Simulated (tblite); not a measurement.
**Run report: C3H20S13Zr3, geometry relaxation (part 2 of 3)**

C3H20S13Zr3; GFN1-xTB geometry optimisation, gas phase (tblite 0.8.0). 

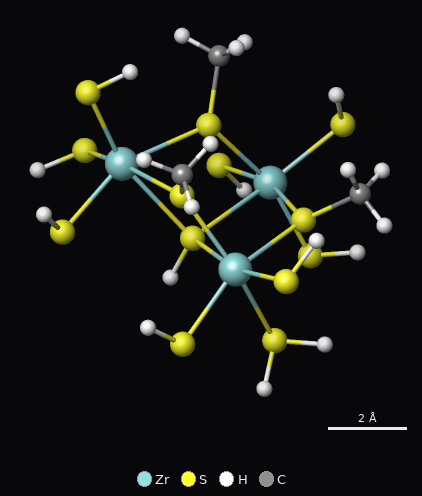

*The geometry at step 46 of the log (ball-and-stick view, seen at a tilt).*

## Trajectory as extended XYZ, continued
```
39
Properties=species:S:1:pos:R:3:forces:R:3 step=4 energy=-1900.34054
Zr   -2.1590   -1.1358   -0.8790   -0.1610   0.1650   0.2640
Zr    1.7221   -1.2545   -0.7065   -0.0370  -0.0410   0.4180
Zr   -0.1382    2.3582   -0.8618   -0.0390   0.0780   0.3000
S    -3.7201   -0.0306   -2.2826   -0.3130   0.1250  -0.3300
S    -1.9476   -3.1103   -2.2356   -0.1100  -0.1840  -0.0090
S    -1.8870    1.0360    0.5716    0.2460  -0.1810  -0.1610
S    -3.7317   -2.1014    0.6228   -0.2600  -0.3080   0.2580
S    -0.0674   -0.0012   -2.2645   -0.0320  -0.0030  -0.1030
S    -0.0933   -2.0727    0.5979   -0.6930  -0.0110   0.3270
S     3.3767   -0.0916   -2.1595   -0.5360  -0.2100   0.2750
S     1.7471   -3.1007   -2.2411    0.1880  -0.1480  -0.0110
S     1.7293    1.0232    0.5634   -0.1080  -0.1530  -0.2680
S     3.5283   -2.0711    0.6103    0.2740  -0.1910   0.2800
S    -1.8722    3.1649   -2.2798   -0.1660   0.1230  -0.2240
S     1.6902    3.1498   -2.2356    0.1950   0.1220   0.0360
S    -0.0893    4.2079    0.6300    0.0830   0.4260   0.2180
H     4.2454    0.7513   -1.6002    0.2180  -0.1230  -1.3530
H     3.4518   -0.3963   -3.4575    1.0440   0.8820   0.3320
H     1.7284   -4.0892   -1.3399   -0.0210   0.0880  -0.1790
H    -0.0989    3.6668    1.8391   -0.0020  -0.0910   0.0980
H    -4.3910   -1.0994   -2.7169    0.0100   0.0790  -0.0230
H    -2.5918   -3.9999   -1.4766    0.0920   0.0640  -0.0780
H     3.2610   -1.5462    1.8014    0.0210   0.0010   0.0310
H    -1.2947    4.2888   -2.6995   -0.0280   0.0130  -0.0400
H     2.3508    3.9227   -1.3651   -0.1300  -0.1300  -0.1410
H    -3.4633   -1.5495    1.7993    0.0440   0.0360   0.0290
C     2.6427    1.5856    2.0531    0.0440  -0.0740   0.0670
H     2.4364    2.6425    2.2618   -0.0810  -0.2290  -0.2110
H     3.7205    1.4700    1.8944   -0.1950  -0.0200  -0.0410
H     2.3521    0.9979    2.9323   -0.0100   0.0530  -0.2340
C    -2.8379    1.5889    2.0443   -0.0380  -0.0220   0.0430
H    -3.8748    1.2316    2.0017    0.2760   0.0080  -0.1590
H    -2.8564    2.6829    2.1129    0.1090  -0.2050  -0.1790
H    -2.3797    1.1962    2.9616    0.0070   0.0230  -0.2860
C    -0.0921   -3.1556    2.0516    0.0020  -0.2110   0.3140
H     0.7907   -3.8026    2.0579   -0.0760   0.1370  -0.0780
H    -0.9877   -3.7870    2.0493    0.1330   0.1770  -0.1260
H    -0.0977   -2.5533    2.9662    0.0250  -0.0290  -0.1780
H    -0.1073    0.0041   -3.6234    0.0230  -0.0370   1.1210
39
Properties=species:S:1:pos:R:3:forces:R:3 step=6 energy=-1900.87903
Zr   -2.2138   -1.1358   -0.8763   -0.2370   0.0550   0.4060
Zr    1.6763   -1.3231   -0.6153    0.8940   0.3370  -0.2730
Zr   -0.1423    2.4039   -0.8496   -0.1940   0.1730   0.3560
S    -3.7328   -0.0136   -2.3071   -0.3680   0.0140  -0.3000
S    -1.9527   -3.1001   -2.2325   -0.1440  -0.2520   0.0170
S    -1.8537    1.0132    0.5525    0.0660  -0.0400   0.0400
S    -3.7689   -2.1466    0.6569    0.0470   0.0290   0.1840
S    -0.0585   -0.0057   -2.1941   -0.2030   0.0430  -0.4790
S    -0.1517   -2.0672    0.6309   -0.9580   0.1120   0.1510
S     3.3165   -0.1124   -2.1280    0.0540   0.1740  -0.2440
S     1.7708   -3.0840   -2.2427    0.1200  -0.2380   0.1310
S     1.7237    0.9989    0.5296   -0.0380  -0.0030   0.0250
S     3.5645   -2.0928    0.6325   -0.0450  -0.0740   0.3450
S    -1.8877    3.1674   -2.3011    0.0670   0.1680  -0.0780
S     1.6841    3.1363   -2.2305    0.3200   0.2680  -0.0110
S    -0.0768    4.2665    0.6649    0.0530  -0.0360   0.1680
H     4.2613    0.7201   -1.8040    0.2820   0.2320  -0.1310
H     3.6011   -0.2656   -3.3915    0.2750   0.0810  -0.2550
H     1.7266   -4.0879   -1.3517   -0.0180   0.0910  -0.2390
H    -0.0991    3.6560    1.8525   -0.0020   0.0390  -0.0820
H    -4.3961   -1.0996   -2.7237    0.0290   0.1540  -0.0260
H    -2.5880   -4.0035   -1.4773    0.1210   0.1030  -0.1130
H     3.2613   -1.5426    1.8130    0.1060  -0.0660  -0.0540
H    -1.2953    4.2962   -2.7064   -0.0940  -0.0780  -0.0260
H     2.3467    3.9211   -1.3675   -0.1450  -0.1650  -0.1830
H    -3.4571   -1.5430    1.8099   -0.0340  -0.0850  -0.1530
C     2.6297    1.5697    2.0287    0.1380  -0.0050   0.2340
H     2.4270    2.6296    2.2433   -0.1290  -0.3010  -0.3020
H     3.7158    1.4678    1.8915   -0.3080  -0.0680  -0.1330
H     2.3482    0.9953    2.9245   -0.0490   0.0370  -0.3800
C    -2.8192    1.5782    2.0147   -0.1660   0.0430   0.2620
H    -3.8623    1.2276    1.9866    0.3630  -0.0120  -0.2570
H    -2.8462    2.6742    2.0975    0.1650  -0.2700  -0.2870
H    -2.3747    1.1947    2.9456    0.0500  -0.0040  -0.3740
C    -0.0883   -3.1500    2.0470   -0.1030  -0.4910   0.7100
H     0.7940   -3.7987    2.0527   -0.0590   0.1640  -0.1320
H    -0.9830   -3.7747    2.0365    0.0420  -0.0110   0.0240
H    -0.0954   -2.5507    2.9611    0.0360  -0.0530  -0.0520
H    -0.1091    0.0010   -3.5758    0.0650  -0.0650   1.5080
39
Properties=species:S:1:pos:R:3:forces:R:3 step=8 energy=-1901.10853
Zr   -2.2472   -1.1313   -0.8570   -0.3570  -0.0770  -0.0370
Zr    1.6951   -1.3342   -0.5895    0.1520   0.0130  -0.0360
Zr   -0.1526    2.4276   -0.8280   -0.0480   0.2220   0.0020
S    -3.7558   -0.0023   -2.3314   -0.0280   0.0130   0.0270
S    -1.9609   -3.1049   -2.2328   -0.0570   0.1610   0.0110
S    -1.8380    1.0030    0.5499   -0.0030   0.0520   0.1060
S    -3.7852   -2.1664    0.6796    0.0020   0.0250  -0.0050
S    -0.0662   -0.0050   -2.1671   -0.1460   0.0290   0.8030
S    -0.2228   -2.0582    0.6525    0.0000   0.2040  -0.1000
S     3.3044   -0.1040   -2.1361    0.4090   0.4350  -0.4490
S     1.7879   -3.0862   -2.2393    0.1010   0.0930   0.0620
S     1.7202    0.9893    0.5191   -0.0100   0.0130   0.0990
S     3.5797   -2.1095    0.6592   -0.0640  -0.1350   0.1440
S    -1.8923    3.1755   -2.3132    0.1270  -0.0030   0.1050
S     1.6942    3.1412   -2.2329   -0.1120  -0.0380  -0.0640
S    -0.0685    4.2923    0.6882    0.0410  -0.0830   0.0330
H     4.2811    0.7193   -1.8932    0.1850   0.2860   0.3310
H     3.6760   -0.2091   -3.3783   -0.0370  -0.2540  -0.4620
H     1.7246   -4.0872   -1.3663   -0.0280  -0.1530  -0.0380
H    -0.0992    3.6527    1.8563   -0.0020   0.0170   0.0230
H    -4.3996   -1.0952   -2.7301   -0.0980  -0.0300  -0.1140
H    -2.5824   -4.0033   -1.4805   -0.0070  -0.0920   0.0400
H     3.2667   -1.5429    1.8195    0.0770   0.0200   0.1480
H    -1.2993    4.2982   -2.7122   -0.0280   0.0560  -0.0810
H     2.3409    3.9157   -1.3739    0.0690   0.0750   0.0610
H    -3.4557   -1.5435    1.8094   -0.0080  -0.0270   0.0110
C     2.6272    1.5613    2.0225   -0.0950  -0.0720  -0.1740
H     2.4145    2.6121    2.2193   -0.1520   0.0020  -0.1920
H     3.7022    1.4622    1.8818    0.0190  -0.0970  -0.1530
H     2.3418    0.9922    2.9053   -0.1250  -0.1470  -0.0650
C    -2.8140    1.5741    2.0078    0.1210  -0.0520  -0.1570
H    -3.8432    1.2228    1.9653   -0.0010  -0.1120  -0.2190
H    -2.8326    2.6608    2.0750    0.1250   0.0460  -0.2120
H    -2.3671    1.1914    2.9233    0.1500  -0.1060  -0.0310
C    -0.0929   -3.1667    2.0731   -0.1290   0.0790  -0.0750
H     0.7964   -3.7911    2.0431    0.0780   0.0210  -0.1000
H    -0.9840   -3.7758    2.0348   -0.1650  -0.3000   0.2230
H    -0.0925   -2.5503    2.9629    0.0190  -0.0230   0.2770
H    -0.1066   -0.0041   -3.4885    0.0240  -0.0610   0.2600
39
Properties=species:S:1:pos:R:3:forces:R:3 step=46 energy=-1901.93979
Zr   -2.4657   -1.1706   -0.7450    0.0480   0.0250   0.0120
Zr    1.7926   -1.2898   -0.5420    0.0200   0.0310  -0.0200
Zr   -0.1337    2.5893   -0.7765   -0.0060  -0.0130   0.0120
S    -3.9873   -0.0301   -2.1982   -0.0110  -0.0100  -0.0050
S    -2.1673   -3.0579   -2.2278   -0.0350   0.0450   0.0780
S    -1.8099    1.0258    0.4172   -0.0060   0.0220  -0.0520
S    -3.9251   -2.1072    0.9170    0.0360   0.0280  -0.0030
S    -0.1711   -0.0158   -1.8061    0.0490  -0.0420  -0.1220
S    -0.2361   -2.0410    0.5836   -0.0310   0.0030  -0.0530
S     3.2071    0.0991   -2.4346    0.0210   0.0510  -0.0550
S     2.2659   -2.9728   -2.1872   -0.0750  -0.0040   0.0320
S     1.7795    1.0865    0.3059    0.0440  -0.0690  -0.0230
S     3.4812   -2.0652    0.9674    0.0220  -0.0080   0.0400
S    -1.9089    3.3755   -2.1793   -0.0260   0.0110  -0.0200
S     1.5183    3.4802   -2.3012   -0.0140  -0.0480   0.0950
S     0.1283    4.2136    0.9790   -0.0070  -0.0070   0.0270
H     4.2274    0.6810   -1.8382    0.0420  -0.0020  -0.0120
H     3.9530   -0.6776   -3.2012    0.0340  -0.0150   0.0400
H     1.6271   -4.0470   -1.7343   -0.0030  -0.0070  -0.0290
H    -0.1842    3.5311    2.0776   -0.0180  -0.0170  -0.0210
H    -4.4412   -1.0223   -2.9587    0.0030   0.0080   0.0080
H    -2.4569   -4.0771   -1.4215    0.0210   0.0290  -0.0200
H     3.3652   -1.4066    2.1128   -0.0370   0.0340  -0.0080
H    -1.3135    4.2977   -2.9295   -0.0110  -0.0090   0.0150
H     2.4538    3.8335   -1.4187   -0.0020  -0.0310  -0.0440
H    -3.3714   -1.7123    2.0610    0.0330  -0.0160  -0.0220
C     2.5863    1.5210    1.8856   -0.0220  -0.0020  -0.0130
H     2.3662    2.5657    2.1102   -0.0110  -0.0240  -0.0140
H     3.6658    1.3903    1.7962   -0.0560  -0.0080   0.0120
H     2.2014    0.8873    2.6859    0.0410   0.0420  -0.0020
C    -2.7787    1.5906    1.8550   -0.0180  -0.0080   0.0220
H    -3.8016    1.2243    1.7730   -0.0090  -0.0040   0.0130
H    -2.7875    2.6797    1.8991    0.0220  -0.0140  -0.0250
H    -2.3195    1.1932    2.7599   -0.0390   0.0280   0.0390
C    -0.0897   -3.1770    1.9985   -0.0130  -0.0010   0.0040
H     0.8294   -3.7592    1.9143   -0.0240   0.0270   0.0480
H    -0.9499   -3.8449    2.0014    0.0240  -0.0050  -0.0070
H    -0.0835   -2.5937    2.9193    0.0410  -0.0540   0.0040
H    -0.0711   -0.1769   -3.1224   -0.0260   0.0350   0.0680
39
Properties=species:S:1:pos:R:3:forces:R:3 step=84 energy=-1902.03639
Zr   -2.4667   -1.1126   -0.6758    0.0430   0.0170   0.0220
Zr    1.8085   -1.2795   -0.6459    0.0210   0.0410   0.0360
Zr   -0.1723    2.6056   -0.6994    0.0560   0.0280   0.0020
S    -4.0642    0.0464   -2.0216   -0.0080   0.0340   0.0080
S    -2.3226   -2.9647   -2.2184   -0.0130   0.0260   0.0100
S    -1.7553    1.0236    0.5375    0.0390   0.0170   0.0210
S    -3.8102   -1.9184    1.1457    0.0100  -0.0190  -0.0420
S    -0.1549    0.0151   -1.8530   -0.0250  -0.0070   0.0950
S    -0.2149   -2.1234    0.4293   -0.0170   0.0030   0.0020
S     3.5204   -0.0844   -2.4889   -0.0490   0.0110   0.0400
S     2.2286   -3.0284   -2.2287   -0.0140   0.0040  -0.0570
S     1.8336    1.0980    0.1898   -0.0060   0.0260   0.0310
S     3.3880   -2.0305    0.9970    0.0250   0.0020  -0.0040
S    -1.9723    3.4256   -2.0565    0.0260  -0.0070   0.0380
S     1.4404    3.5615   -2.2136    0.0340  -0.0470   0.0150
S     0.1075    4.1018    1.1750   -0.0220  -0.0340  -0.0330
H     4.4144    0.5933   -1.7955   -0.0010  -0.0180   0.0120
H     4.3664   -1.0269   -2.8593    0.0220  -0.0080   0.0030
H     1.3345   -3.9689   -1.9512   -0.0100  -0.0050   0.0050
H    -0.4690    3.4108    2.1554   -0.0110   0.0190  -0.0100
H    -4.4750   -0.8837   -2.8751   -0.0140  -0.0260  -0.0010
H    -2.1553   -3.9879   -1.3842    0.0200   0.0020  -0.0070
H     3.1749   -1.2849    2.0737   -0.0030   0.0100  -0.0030
H    -1.3800    4.3003   -2.8618   -0.0030   0.0160  -0.0010
H     2.5839    3.2486   -1.6007   -0.0470   0.0160  -0.0370
H    -2.8931   -1.9217    2.1116   -0.0050  -0.0020   0.0160
C     2.5033    1.5754    1.8217    0.0040  -0.0170  -0.0040
H     2.2548    2.6240    1.9995   -0.0130  -0.0080  -0.0310
H     3.5853    1.4529    1.8262    0.0170  -0.0080  -0.0100
H     2.0639    0.9679    2.6121   -0.0110  -0.0290   0.0010
C    -2.8928    1.6571    1.8173    0.0100  -0.0220  -0.0500
H    -3.8764    1.2139    1.6634   -0.0300   0.0170   0.0460
H    -2.9592    2.7429    1.7492   -0.0220  -0.0260  -0.0100
H    -2.5143    1.3766    2.8006   -0.0140   0.0070  -0.0260
C    -0.0030   -3.1717    1.9056    0.0110   0.0250  -0.0290
H     0.9742   -3.6546    1.8759    0.0130  -0.0080  -0.0060
H    -0.7879   -3.9259    1.9081    0.0200  -0.0010   0.0370
H    -0.0741   -2.5580    2.8025   -0.0330  -0.0120   0.0120
H    -0.1747   -0.0946   -3.1700    0.0010  -0.0110  -0.0940
39
Properties=species:S:1:pos:R:3:forces:R:3 step=103 energy=-1902.07031
Zr   -2.4410   -1.0710   -0.6382   -0.0030  -0.0290   0.0130
Zr    1.8203   -1.2908   -0.6698   -0.0030   0.0520   0.0880
Zr   -0.1415    2.6140   -0.6870    0.0060   0.0360   0.0360
S    -4.0873    0.1185   -1.9019    0.0270  -0.0240   0.0200
S    -2.3801   -2.8833   -2.2291    0.0610  -0.0610   0.0370
S    -1.6676    1.0212    0.6159   -0.0180  -0.0190   0.0030
S    -3.7632   -1.9708    1.1563    0.0200   0.0290   0.0290
S    -0.1344    0.0185   -1.8570   -0.0450   0.0000  -0.0740
S    -0.1962   -2.1529    0.4033    0.0000  -0.0090   0.0120
S     3.5941   -0.1088   -2.3980    0.0180   0.0160  -0.0270
S     2.0659   -2.9872   -2.3420    0.0610  -0.0020  -0.0290
S     1.8566    1.0918    0.1673   -0.0190  -0.0490  -0.0530
S     3.4507   -2.0654    0.9192   -0.0390   0.0270  -0.0120
S    -1.9776    3.4624   -1.9715    0.0030  -0.0050   0.0120
S     1.4623    3.5035   -2.2468    0.0170  -0.0100  -0.0230
S     0.1301    4.1360    1.1678   -0.0040  -0.0570  -0.0080
H     4.4399    0.4861   -1.5797    0.0180  -0.0190  -0.0070
H     4.4430   -1.0518   -2.7667    0.0100   0.0240   0.0160
H     1.1642   -3.8827   -1.9621   -0.0430  -0.0520  -0.0230
H    -0.6368    3.5763    2.1025    0.0260   0.0330  -0.0540
H    -4.5801   -0.8306   -2.6916   -0.0090   0.0090   0.0110
H    -1.9036   -3.8801   -1.4789   -0.0270   0.0820  -0.0640
H     3.2324   -1.3871    2.0398    0.0000   0.0000  -0.0430
H    -1.4252    4.3891   -2.7470    0.0020  -0.0010   0.0070
H     2.6053    2.9952   -1.7854   -0.0340   0.0180  -0.0090
H    -2.8657   -2.0022    2.1418   -0.0200   0.0060  -0.0300
C     2.4859    1.5530    1.8152    0.0000  -0.0060   0.0090
H     2.2102    2.5947    1.9915    0.0040   0.0130   0.0400
H     3.5695    1.4509    1.8369    0.0150  -0.0110   0.0170
H     2.0375    0.9261    2.5844    0.0140  -0.0190   0.0350
C    -2.9560    1.6553    1.7421   -0.0240   0.0060   0.0270
H    -3.8807    1.1002    1.5750   -0.0130   0.0130   0.0160
H    -3.1278    2.7171    1.5682    0.0010  -0.0120  -0.0320
H    -2.6279    1.5055    2.7710    0.0000   0.0100  -0.0250
C     0.0597   -3.1480    1.9087   -0.0050  -0.0140   0.0220
H     1.0807   -3.5357    1.9199   -0.0220   0.0200   0.0160
H    -0.6461   -3.9770    1.9087    0.0110   0.0040  -0.0070
H    -0.1078   -2.5301    2.7904    0.0140  -0.0090  -0.0050
H    -0.1671   -0.1396   -3.1757    0.0010   0.0110   0.0620
```

Timing: the GFN1-xTB geometry optimisation behind this (39 atoms in its input) took 23 s of wall time on 2 threads of Arm Neoverse N1, with a peak memory of 0.17 GiB. The host was shared, so the time is rough.
